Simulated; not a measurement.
Here is a crystal structure:

```cif
data_structure
_symmetry_space_group_name_H-M 'P 1'
_symmetry_Int_Tables_number 1
_cell_length_a 4.1068
_cell_length_b 4.1068
_cell_length_c 9.7726
_cell_angle_alpha 90.000
_cell_angle_beta 90.000
_cell_angle_gamma 90.000
_cell_volume 164.82
loop_
_atom_site_label
_atom_site_type_symbol
_atom_site_fract_x
_atom_site_fract_y
_atom_site_fract_z
_atom_site_occupancy
Lu1 Lu 0.00000 0.00000 0.00000 1
Pt1 Pt 0.00000 0.50000 0.25000 1
Pt2 Pt 0.50000 0.00000 0.25000 1
Si1 Si 0.00000 0.00000 0.38355 1
Si2 Si 0.50000 0.50000 0.11645 1
Lu2 Lu 0.50000 0.50000 0.50000 1
Pt3 Pt 0.50000 0.00000 0.75000 1
Pt4 Pt 0.00000 0.50000 0.75000 1
Si3 Si 0.50000 0.50000 0.88355 1
Si4 Si 0.00000 0.00000 0.61645 1
```

### What does this file describe?

Its composition is LuSi2Pt2. The space group is I4/mmm (No. 139); the lattice is body-centred tetragonal. It belongs to the family called ThCr₂Si₂ type. Atoms per cell: 10 (2 Lu, 4 Si, 4 Pt). The Lu atoms are each bonded to ten Si and eight Pt (3.12 to 3.75 Å to Si, 3.19 Å to Pt). The coordination shell of Si holds five Lu, four Pt and one Si (3.12 to 3.75 Å to Lu, 2.43 Å to Pt, 2.28 Å to Si). Not all metal-metal contacts are counted. The bonds build a three-dimensional framework.

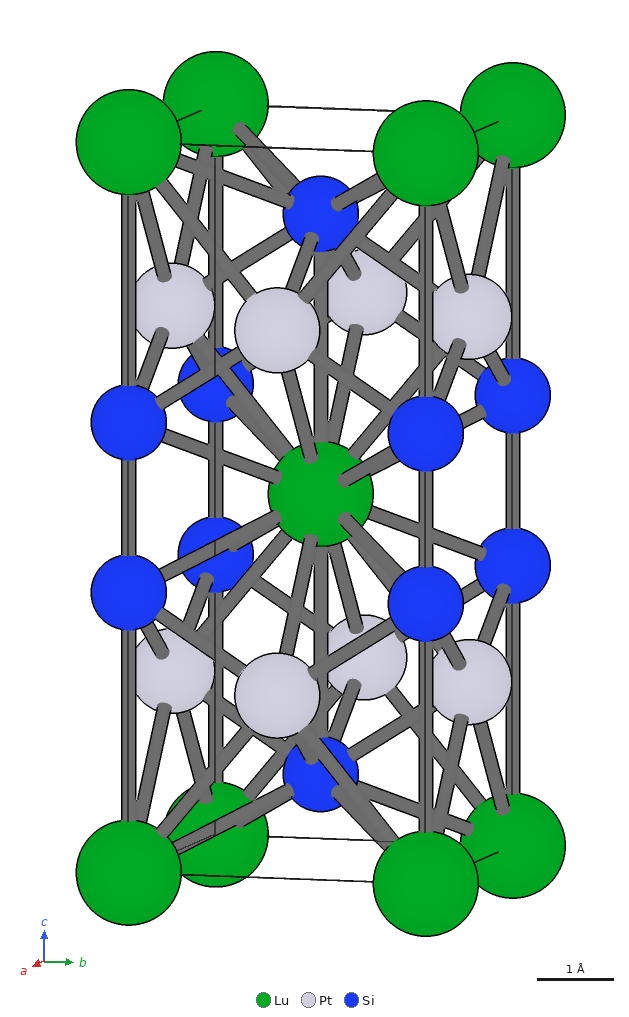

The crystal in a ball-and-stick representation, seen slightly off an axis. The frame is the conventional unit cell; atoms at its boundary are shown with their periodic copies. Colours: lutetium green, silicon blue, platinum light grey.

The initial geometry was a structure type known for this compound. The geometry is the end of a relaxation with DFT PBEsol, scalar-relativistic, plane waves, PAW.

Run time: the PBEsol cell relaxation behind this (5 atoms in its input) took 19 s of wall time on 4 threads of AMD EPYC 9R45 (Zen 5), with a peak memory of 0.69 GiB. The command was `dft run input.yaml --threads 4 --pin off --max-ram 8192MiB --backend cpu --events-out ev --progress --plain --runs-dir out`. The host was shared, so the time is rough. The program was a development build.
